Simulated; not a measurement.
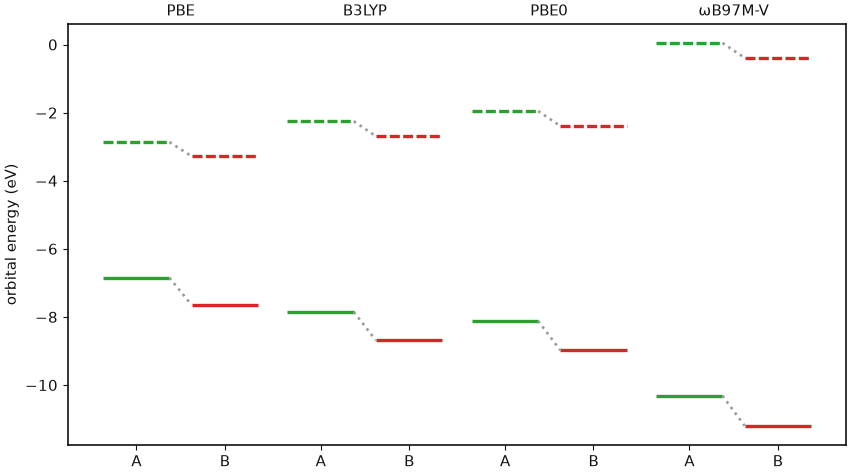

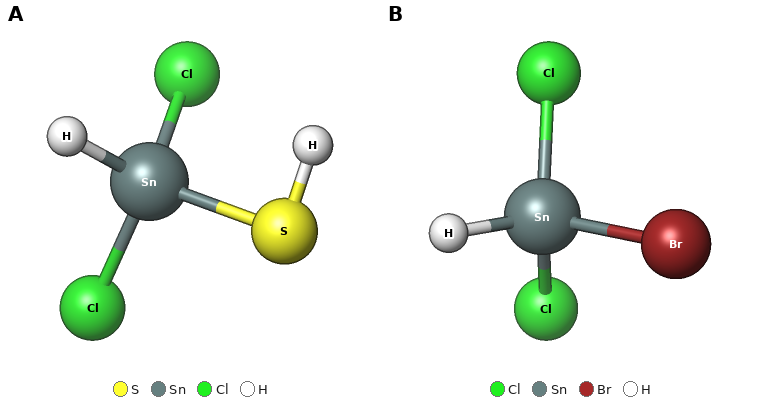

One change: A, SnH₂SCl₂ (SMILES [SH][SnH]([Cl])[Cl]), becomes B, SnHBrCl₂ (SMILES [Cl][SnH]([Cl])[Br]). SH on Sn is replaced by Br. HOMO (solid) and LUMO (dashed) computed in def2-TZVPP at PBE0-D4/def2-TZVP geometries, both minima by their frequencies, gas phase. Empty levels above zero depend strongly on the basis.

> What does the change do to HOMO and LUMO?

PBE: the HOMO falls by 0.80 eV, the LUMO falls by 0.41 eV, and the separation goes from 3.99 to 4.37 eV. B3LYP: the HOMO falls by 0.83 eV, the LUMO falls by 0.44 eV, and the separation goes from 5.60 to 6.00 eV. PBE0: the HOMO falls by 0.86 eV, the LUMO falls by 0.44 eV, and the separation goes from 6.16 to 6.59 eV. ωB97M-V: the HOMO falls by 0.88 eV, the LUMO falls by 0.44 eV, and the separation goes from 10.36 to 10.81 eV.

> Do the functionals agree on the effect?

They agree on the direction for both levels; the HOMO shift lies between −0.88 and −0.80 eV and the LUMO shift between −0.44 and −0.41 eV, while the separations themselves differ by up to 6.4 eV between functionals.

Note: core potentials past krypton; spin-orbit coupling is left out, and with Sn it can shift these values.
